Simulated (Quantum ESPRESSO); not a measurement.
Consider TcO2.

The calculation's input:

```
&CONTROL
  calculation = 'scf'
  prefix = 'pwscf'
  outdir = './tmp'
  pseudo_dir = './pseudo'
  tprnfor = .true.
  disk_io = 'low'
/
&SYSTEM
  ibrav = 0
  nat = 3
  ntyp = 2
  ecutwfc = 45
  ecutrho = 360
  nbnd = 24
  occupations = 'smearing'
  smearing = 'gaussian'
  degauss = 0.00367493
  nspin = 2
  starting_magnetization(1) = 0.2
  starting_magnetization(2) = 0
  nosym = .true.
/
&ELECTRONS
  conv_thr = 1.2d-07
  electron_maxstep = 120
  mixing_beta = 0.3
  mixing_ndim = 12
  startingpot = 'file'
/
ATOMIC_SPECIES
Tc    97.9072 tc_lda_v1.uspp.F.UPF
O     15.9990 o_lda_v1.2.uspp.F.UPF
CELL_PARAMETERS angstrom
   0.0000000000    2.4506882600    2.4506882600
   2.4506882600    0.0000000000    2.4506882600
   2.4506882600    2.4506882600    0.0000000000
ATOMIC_POSITIONS crystal
Tc     0.0000000000    0.0000000000    0.0000000000
O      0.2500000000    0.2500000000    0.2500000000
O      0.7500000000    0.7500000000    0.7500000000
K_POINTS automatic
3 3 3 0 0 0
HUBBARD {ortho-atomic}
U Tc-4d 3.0
```

Launched as:

```sh
OMP_NUM_THREADS=1 pw.x -in start.in > start.out
cp occup.txt tmp/pwscf.save/occup.txt
OMP_NUM_THREADS=1 pw.x -in pw.in > pw.out
OMP_NUM_THREADS=1 pp.x -in pp_density.in > pp_density.out
OMP_NUM_THREADS=1 pp.x -in pp_potential.in > pp_potential.out
OMP_NUM_THREADS=1 pp.x -in pp_spin.in > pp_spin.out
```

Below, planes, directions and counts refer to the conventional cell (a = 4.90 Å, b = 4.90 Å, c = 4.90 Å, α = 90.00°, β = 90.00°, γ = 90.00°).

Space group Fm-3m; a generated structure, not necessarily the stable one; built by placing these elements on a known structure type; spin-polarised.

All numbers below come from Quantum ESPRESSO Kohn-Sham DFT of a periodic cell, LDA, DFT+U, GBRV 1.5 LDA in Quantum ESPRESSO.

**Predict the valence pseudo-density and spin density between the atoms.**

Tc–O (2.12 Å): ρ at the midpoint is about 0.62 e/Å³.
The spin density sits on Tc: +0.7 μB (×4) in one cell of 12 atoms: parallel moments, as they must be, since the calculation's own cell holds one magnetic site. The cell of the calculation (3 atoms) carries 1.0 μB of net spin moment.

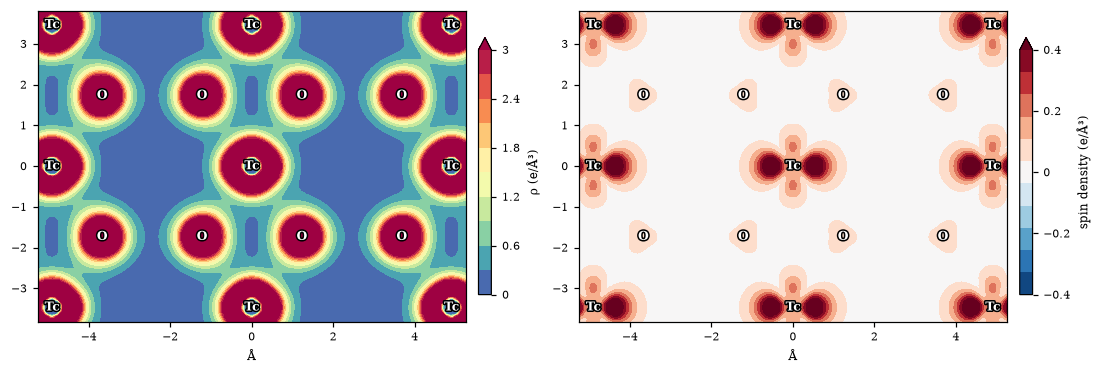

Computed valence pseudo-density and spin density on the (011) plane of the conventional cell, in this order. 

Core electrons are replaced by pseudopotentials, and the valence fields are smoothed inside the atomic spheres.

Run time: the LDA+U single point behind this (3 atoms in its input) took 56 s on one thread of Arm Neoverse V1. The host was shared, so the time is rough. Quantum ESPRESSO was version 7.5.
